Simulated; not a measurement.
# Gap series from Cu(111) / 4.75 Å vacuum / Cu(111), part 2 of 2

Aim: how fast does the conductance fall with the vacuum gap, starting from Cu(111) / 4.75 Å vacuum / Cu(111)?

unnamed code; plane-wave DFT, PBEsol, PAW files; density and current solved under bias between two reservoirs (Landauer), atoms on ideal sites.

So far, I/V at the lowest positive bias, per cell (G₀): step 2 (gap of 4.75 Å) 0.0388; step 3 (another cell, gap 6.5 A, plane to plane) 9.0e-4.

### Step 4. Gap of 3.25 Å, plane to plane

The gap changes to 3.25 Å.

The cell differs from the one that the last finished run ended in (c 66.416 → 63.166 Å).

File input.yaml:

```yaml
crystal:
  lattice:
    - [2.5561627297, 0.0, 0.0]
    - [-1.2780813649, 2.2137018601, 0.0]
    - [0.0, 0.0, 63.1661588404]
  atoms:
    - { symbol: Cu, position: [0.0, 0.0, 0.1108188329] }
    - { symbol: Cu, position: [0.3333333333, 0.6666666667, 0.1438602298] }
    - { symbol: Cu, position: [0.6666666667, 0.3333333333, 0.1769016268] }
    - { symbol: Cu, position: [0.0, 0.0, 0.2099430238] }
    - { symbol: Cu, position: [0.3333333333, 0.6666666667, 0.2429844207] }
    - { symbol: Cu, position: [0.6666666667, 0.3333333333, 0.2760258177] }
    - { symbol: Cu, position: [0.0, 0.0, 0.3090672147] }
    - { symbol: Cu, position: [0.3333333333, 0.6666666667, 0.3421086116] }
    - { symbol: Cu, position: [0.6666666667, 0.3333333333, 0.3751500086] }
    - { symbol: Cu, position: [0.0, 0.0, 0.4081914056] }
    - { symbol: Cu, position: [0.3333333333, 0.6666666667, 0.4412328025] }
    - { symbol: Cu, position: [0.6666666667, 0.3333333333, 0.4742741995] }
    - { symbol: Cu, position: [0.3333333333, 0.6666666667, 0.5257258005] }
    - { symbol: Cu, position: [0.6666666667, 0.3333333333, 0.5587671975] }
    - { symbol: Cu, position: [0.0, 0.0, 0.5918085944] }
    - { symbol: Cu, position: [0.3333333333, 0.6666666667, 0.6248499914] }
    - { symbol: Cu, position: [0.6666666667, 0.3333333333, 0.6578913884] }
    - { symbol: Cu, position: [0.0, 0.0, 0.6909327853] }
    - { symbol: Cu, position: [0.3333333333, 0.6666666667, 0.7239741823] }
    - { symbol: Cu, position: [0.6666666667, 0.3333333333, 0.7570155793] }
    - { symbol: Cu, position: [0.0, 0.0, 0.7900569762] }
    - { symbol: Cu, position: [0.3333333333, 0.6666666667, 0.8230983732] }
    - { symbol: Cu, position: [0.6666666667, 0.3333333333, 0.8561397702] }
    - { symbol: Cu, position: [0.0, 0.0, 0.8891811671] }
kpoints:
  mp_grid: { grid: [9, 9, 1] }
hamiltonian:
  xc: pbesol
scf:
  occupations: { method: fermi_dirac, width: 0.1 }
  max_iter: 80
output:
  current_voltage:
    leads: [[5, 6], [17, 18]]
    bias: [0.6]
    kmesh: [20, 20]
    de: 0.036
    electrode_ends: [11, 12]
  write_potential: true
  write_density: true
  volumetric_format: npy
```

On the command line:

```console
$ dft run input.yaml --threads 4 --pin off --max-ram 15360MiB --backend cpu --events-out ev --progress --plain --runs-dir out
```

Numbers of over 12 decimals in the logs are rounded to 6 here.

The program printed:

```text
[...]
Crystal: 24 atoms, lattice volume = 357.431 Å³
Basis set: ecut = 420 eV, 7129 PW (Γ)
Bands: 274, of which v1, the nominal top of the filled ones, is band 228 counted from 1 (227 counted from 0)
Symmetry: 12 space group operations
[...]
k-points: 12 of 81
[...]
k-point 2: bands = [... 224 lower, 10.6155, 10.6159, 10.6329, 10.6442, 10.6600, 10.7766, 11.0354, 11.1752, ... 42 higher]
  k-point 11: bands = [... 224 lower, 15.4821, 15.4859, 15.4884, 15.4884, 15.5951, 15.5951, 15.6007, 15.6046, ... 42 higher]
--- Current–voltage curve ---
[...]
electrodes : end at 29.96 and 33.21 Å
  density    : 279 bands, filled at a thermal energy of 1.000e-1 eV; current at 300 K
[...]
At 0 V the conductance is 3.0881e-5 S, 5.4574e14 S/m².
[key lines of the parts left out:]
SCF converged after 11 iterations
Free energy (F): -158128.574560 eV
Fermi energy:    12.182656 eV
```

Wall time 2.8 min (4 threads of Intel Xeon Platinum 8375C at 2.90GHz (Ice Lake), shared host); peak memory 3.3 GiB.

Numbers from this step:

| Item | Value |
| --- | --- |
| free energy | -158128.5746 eV |
| energy at zero smearing | -158128.4734 eV |
| Fermi energy | 12.18 eV |
| conductance at 0 V | 5.46e14 S/m² |
| conductance at 0 V per cell | 0.3986 G₀ |
| current at 0.6 V | 1.82e-5 A |
| voltage drop at 0.6 V | 0.3630 V |
| I/V at the lowest positive bias, per cell | 0.3925 G₀ |

Cell area 5.659 Å². Current through one cell, I against bias:

```csv
bias (V),"current through one cell, I (μA)"
0.000,0
0.600,18.2
```

I/V at 0.6 V is 0.3925 G0 per cell, against 9.04e-4 at 6.5 Å.

By hand for the two widest gaps: β = ln(0.0388/9.0e-4) / (6.5 − 4.75) Å = 2.15 Å⁻¹, and ħ²β²/8m = 0.9525 eV Å² × β² = 4.39 eV.

### Step 5. Cost and result by level

Times are for 4 threads of Intel Xeon Platinum 8375C at 2.90GHz (Ice Lake), shared host. The runs compared:

| no. | gap (A, plane to plane) | I/V at the lowest positive bias, per cell (G₀) | current at 0.6 V (A) | time | memory (GiB) |
| --- | --- | --- | --- | --- | --- |
| 1 | 3.25 | 0.3925 | 1.82e-5 | 2.8 min | 3.3 |
| 2 | 4.75 | 0.03875 | 1.80e-6 | 2.8 min | 3.8 |
| 3 | 6.5 | 9.04e-4 | 4.20e-8 | 2.8 min | 3.4 |

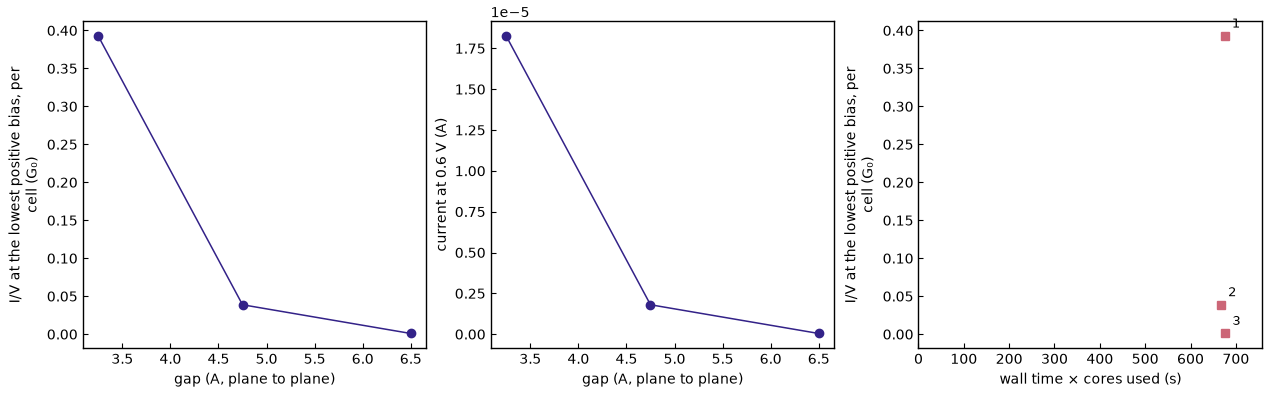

The series as plots; the last panel sets the first result against cost, with the runs numbered as in the table.

The runs together. Transmission per spin at 0 V, zone mean against energy, zero at the Fermi level:

```csv
energy (eV),3.25,4.75,6.5
-0.288,0.393,0.0431,9.2e-4
-0.252,0.396,0.0441,9.4e-4
-0.216,0.397,0.0443,9.4e-4
-0.180,0.393,0.0417,9.1e-4
-0.144,0.391,0.0430,9.5e-4
-0.108,0.394,0.0444,9.9e-4
-0.072,0.397,0.0456,0.00102
-0.036,0.400,0.0466,0.00103
0.000,0.400,0.0460,0.00100
0.036,0.395,0.0432,0.00100
0.072,0.399,0.0447,0.00106
0.108,0.404,0.0463,0.00112
0.144,0.408,0.0479,0.00119
0.180,0.412,0.0497,0.00126
0.216,0.417,0.0516,0.00134
0.252,0.421,0.0536,0.00143
0.288,0.425,0.0557,0.00152
```

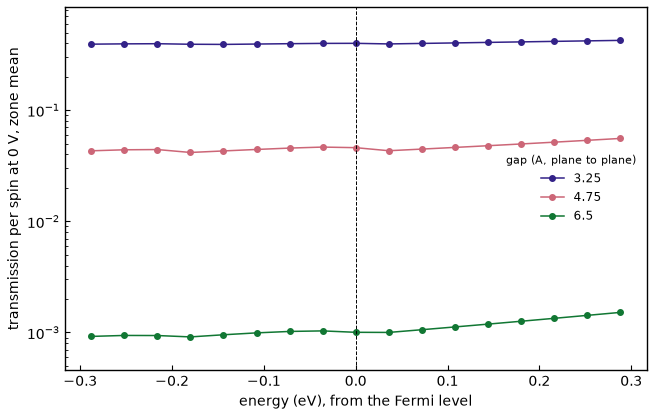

Transmission per spin at 0 V, zone mean against energy.

### Step 6. Results

```
I/V at 0.6 V, gap 3.25 Å                      : 0.3925 G0 per cell
I/V at 0.6 V, gap 4.75 Å                      : 0.03875 G0 per cell
I/V at 0.6 V, gap 6.5 Å                       : 9.04e-4 G0 per cell
decay constant β over all gaps                : 1.88 Å⁻¹
decay constant β between the two widest gaps  : 2.15 Å⁻¹
apparent barrier ħ²β²/8m from the widest gaps : 4.39 eV
```

**Reading.** Between the two widest gaps the current (at 0.6 V) falls by a factor of 8.6 per ångström (β = 2.1 Å⁻¹), an apparent barrier of 4.4 eV. The gaps are counted from plane to plane of nuclei. Over all gaps β is 1.9 Å⁻¹, lower, since the current saturates towards contact (0.39 G0 per cell at 3.25 Å). An apparent barrier under the work function is expected while the two surface potentials overlap. At 0.6 V the share of the bias that falls between the cuts in the two leads rises from 60 % at 3.25 Å to 99.2 % at 6.5 Å. On every other k-point the current at 6.5 Å differs by up to 25 % (at 0.6 V), so the mesh isn't converged.

[Logs are printed without paths, hosts, clocks, repeated set-up lines and the standing remarks that a program may print on its own settings, such as how far it seeks lower states.]

[Hosts, paths, dates, database ids (printed as entryN), source tags and the programs' standing remarks are cut or masked in the printed files.]
